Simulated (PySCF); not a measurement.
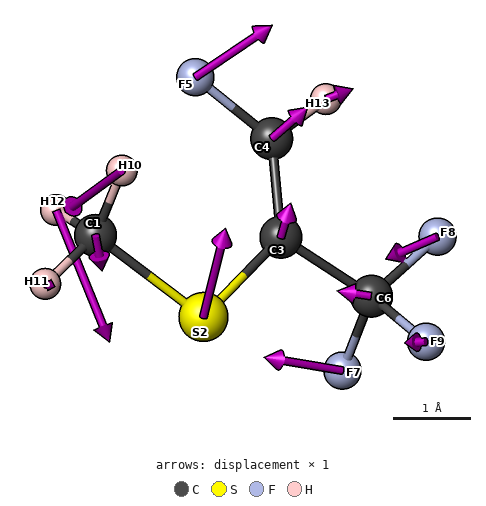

This is a relaxation of C4H4F4S. The starting structure is drawn; purple arrows show the displacements, at their true length. The two geometries are superimposed by the best rigid fit.

The picture is a ball-and-stick view, seen at a tilt.

The start comes from GFN2-xTB.

Level of theory: PySCF, PBE0-D3(BJ)/def2-SVP geometry optimisation, gas phase. 

### Describe the change and its energy.

The atom that moves furthest after the best rigid fit is H12 (1.87 Å). Largest moves by element: H 1.87 Å, S 1.44 Å, F 1.29 Å, C 0.67 Å. Among the contacts that change: C4–F5 1.336 → 1.312 Å, C1–H10 1.084 → 1.099 Å, C1–H11 1.086 → 1.099 Å, C4–H13 1.080 → 1.094 Å. Bond angles that change, for instance: S2–C3–C4 131.5° → 122.1°, S2–C3–C6 110.6° → 118.6°, C1–S2–C3 103.8° → 101.4°. Among other motions, groups turn about S2–C3 by about 100°. Over 22 geometry steps the energy falls by 2.83 kcal/mol.

Run time: the PBE0-D3(BJ)/def2-SVP geometry optimisation behind this (13 atoms in its input) took 10 min of wall time on one thread (processor not recorded).
